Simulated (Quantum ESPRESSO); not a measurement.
# Band gap under strain: In₂S₂ monolayer

Runs of an In₂S₂ monolayer, by PBE in Quantum ESPRESSO; each point is a run of its own. Spin–orbit coupling is left out.

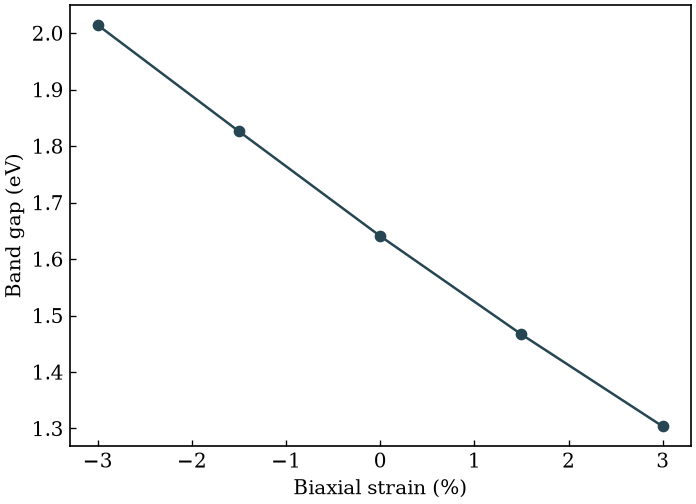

The gap is 1.64 eV in the starting cell, from which the strain counts, 2.01 eV at −3 % and 1.30 eV at +3 %. The gaps are taken between the mesh's k-points, so a finer mesh can make them a little smaller.

| Biaxial strain (%) | Band gap (eV) |
| --- | --- |
| −3 | 2.01 |
| −1.5 | 1.83 |
| 0 | 1.64 |
| 1.5 | 1.47 |
| 3 | 1.30 |

Unless a measurement is named, the values are calculated.

Measured cost: 12 min on 2 MPI ranks of Arm Neoverse V1, shared host (Quantum ESPRESSO, whole script of 5 runs, PBE, InS, k-mesh 12×12×1, cutoff 40 Ry).

[This study's Quantum ESPRESSO runs used version 7.5.]
